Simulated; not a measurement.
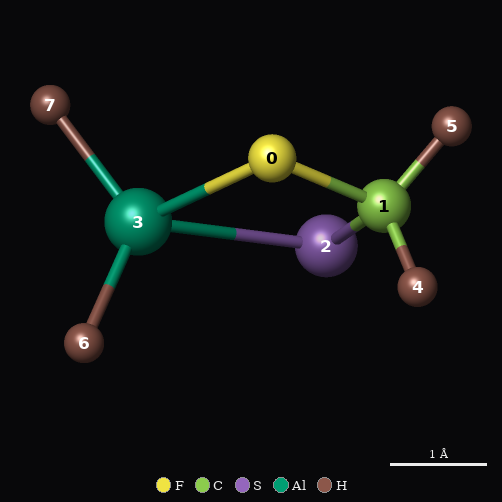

Starting geometry of the run. Atoms are numbered from 0, in the order of the input.

Input file:

```yaml
crystal:
  periodic: [false, false, false]
  atoms:
    - {symbol: F, position_ang: [0.832204, -0.045811, 0.714636]}
    - {symbol: C, position_ang: [0.150619, 1.196812, 0.295075]}
    - {symbol: S, position_ang: [-1.355559, 0.695675, -0.508845]}
    - {symbol: Al, position_ang: [-0.264368, -1.291441, -0.395613]}
    - {symbol: H, position_ang: [0.879909, 1.677358, -0.354612]}
    - {symbol: H, position_ang: [-0.002070, 1.748416, 1.220066]}
    - {symbol: H, position_ang: [0.730776, -1.639833, -1.575392]}
    - {symbol: H, position_ang: [-0.879411, -2.398174, 0.548887]}
basis:
  gaussian: {orbitals: "6-31G*"}
hamiltonian: {xc: {name: PBE}}
md: {timestep: 1 fs, n_steps: 30, ensemble: nve, temperature: 1500, initial_velocities: maxwell_boltzmann, seed: 191}
```

It was started with:

```sh
dft run in.yaml --threads 2 --pin off --events-out ev --progress --plain --max-ram 4352MiB
```

What the program printed (its end):

```
mean field -21237.74921065 eV, -780.4728880278 hartree, gradient 1.6e-5 eV, S^2 0.000000; 1 other end points of the search recorded, 0 dependent functions left out
the calculation of the forces begins
reference -21237.74925422 eV, -780.4728896292 hartree; 24, 24 occupied and 52, 52 virtual orbitals, 889 factors
md step    30: t =    30.00 fs  T =   921.7 K  F+E_penalty+E_count = -21237.74921065 eV  E_kin = 0.714847 eV  conserved = -21237.03436381 eV  (28 SCF iters)
Total energy: -21237.74925422 eV, -780.4728896292 hartree
Atom 0 at     0.681615    -0.182791     0.886247 Å, force     0.482313     0.265258    -0.517140 eV/Å
Atom 1 at     0.223457     1.264226    -0.029967 Å, force    -1.769591     1.002094     1.815680 eV/Å
Atom 2 at    -1.428581     0.755223    -0.403848 Å, force     1.146389     0.206359    -0.482601 eV/Å
Atom 3 at    -0.121938    -1.306008    -0.451459 Å, force     0.090129     1.394386     0.514664 eV/Å
Atom 4 at     0.962989     1.275977    -0.823602 Å, force     0.514458    -0.295410    -0.118620 eV/Å
Atom 5 at     0.325151     2.143496     0.746148 Å, force     0.019969    -1.706661    -1.238377 eV/Å
Atom 6 at     1.119177    -1.526187    -1.431326 Å, force    -0.130145    -0.012278    -0.184392 eV/Å
Atom 7 at    -1.197764    -2.231084     0.141731 Å, force    -0.353522    -0.853748     0.210785 eV/Å
Dipole moment:     0.328233     0.273467    -0.065687 e Å
```

The calculation finished and met its thresholds.

Cost: the run behind this (8 atoms in its input) took 16 s on 2 threads of AMD EPYC 9R45. The host was shared with other jobs. The program was a development build.
